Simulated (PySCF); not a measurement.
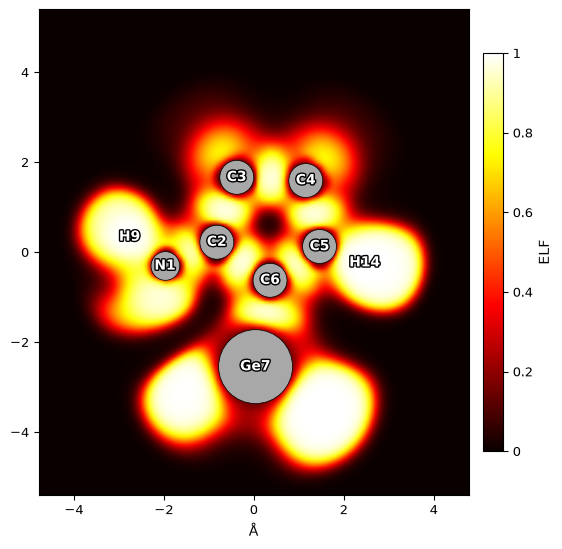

C5H8FGeN (SMILES [H]/N=C1\CCC=[C]1[GeH2][F]). ELF on the plane of atoms C2, C6 and Ge7. Grey discs cover the atomic cores.

Geometry: GFN2-xTB.

Level of theory: PySCF 2.14.0, CAM-B3LYP/def2-SVPD, SCF density, gas phase.

```xyz
16

N     0.3598    1.8899    0.7361
C    -0.2194    0.8519    0.3122
C    -1.6698    0.5583    0.0040
C    -1.6783   -0.9157   -0.4302
C    -0.2402   -1.3304   -0.3688
C     0.5607   -0.3467    0.0445
Ge    2.4865   -0.1803    0.2638
F     3.0596    0.3548   -1.3055
H    -0.2381    2.6978    0.8981
H    -2.0240    1.2191   -0.7890
H    -2.2883    0.7346    0.8857
H    -2.2822   -1.5383    0.2346
H    -2.0724   -1.0465   -1.4405
H     0.0675   -2.3286   -0.6358
H     2.9633    0.8887    1.1841
H     3.2077   -1.4998    0.3954
```

Q: What does the map show?

A: The section cuts through N, C, Ge and H sites.
C–N (1.26 Å): the ELF peaks at about 0.90 between the atoms: a multiple bond.
C–C (1.33 Å): the ELF peaks at about 0.95 between the atoms; a short, multiple covalent bond.
C–Ge (1.95 Å): the ELF peaks at about 0.95 in the valence shell of C, 0.7 Å from its nucleus, and is about 0.70 at the midpoint.
N–H (1.02 Å): the ELF climbs to about 1 towards the hydrogen, as it does in any bond to H (an ordinary covalent bond to hydrogen).
C–C (1.45 Å): the ELF peaks at about 0.95 between the atoms; a covalent bond.
The ELF also peaks beside N1, away from the bonds: lone-pair regions.

Run time: the TDDFT CAM-B3LYP/def2-SVPD run behind this (16 atoms in its input) needed 2.7 min of wall time on one thread of Arm Neoverse N1, with a peak memory of 1.2 GiB. The host was shared with other jobs.
